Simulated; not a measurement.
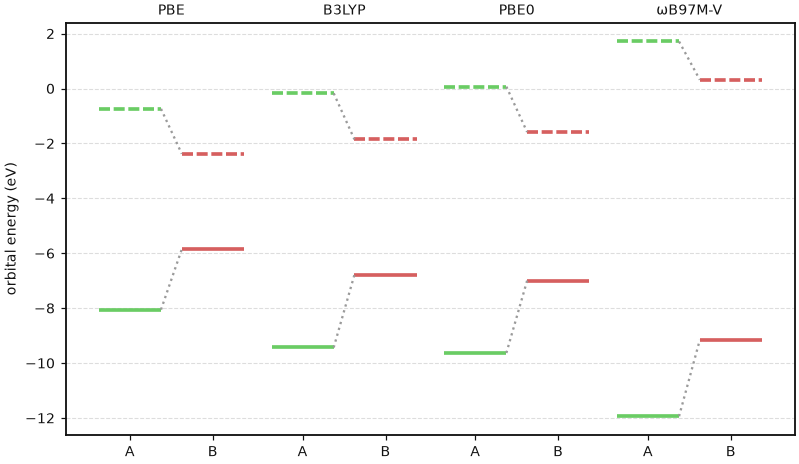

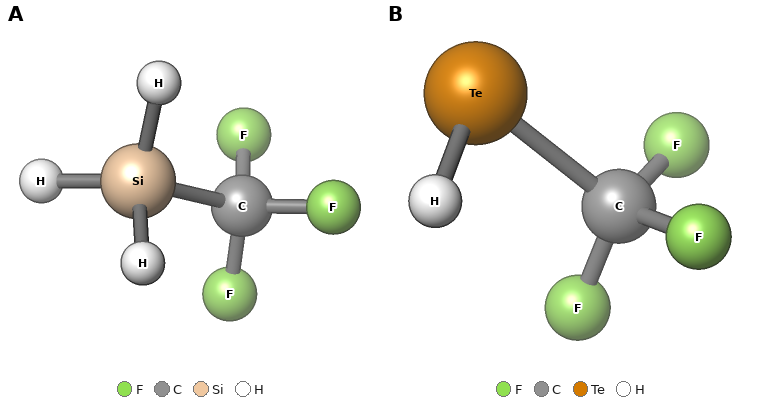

One change: A, CH₃F₃Si (SMILES FC(F)(F)[SiH3]), becomes B, CHF₃Te (SMILES FC(F)(F)[TeH]). SiH₃ on C is replaced by TeH. HOMO (solid) and LUMO (dashed) computed in def2-TZVPP at PBE0-D4/def2-TZVP geometries, both minima by their frequencies, gas phase. Empty levels above zero depend strongly on the basis.

### What does the change do to HOMO and LUMO?

PBE: the HOMO rises by 2.19 eV, the LUMO falls by 1.64 eV, and the separation goes from 7.31 to 3.48 eV. B3LYP: the HOMO rises by 2.65 eV, the LUMO falls by 1.68 eV, and the separation goes from 9.26 to 4.93 eV. PBE0: the HOMO rises by 2.63 eV, the LUMO falls by 1.65 eV, and the separation goes from 9.70 to 5.41 eV. ωB97M-V: the HOMO rises by 2.78 eV, the LUMO falls by 1.39 eV, and the separation goes from 13.65 to 9.48 eV.

### Do the functionals agree on the effect?

They agree on the direction for both levels; the HOMO shift lies between 2.19 and 2.78 eV and the LUMO shift between −1.68 and −1.39 eV, while the separations themselves differ by up to 6.3 eV between functionals.

Caveats: core potentials past krypton; spin-orbit coupling is left out, and with Te it can shift these values.
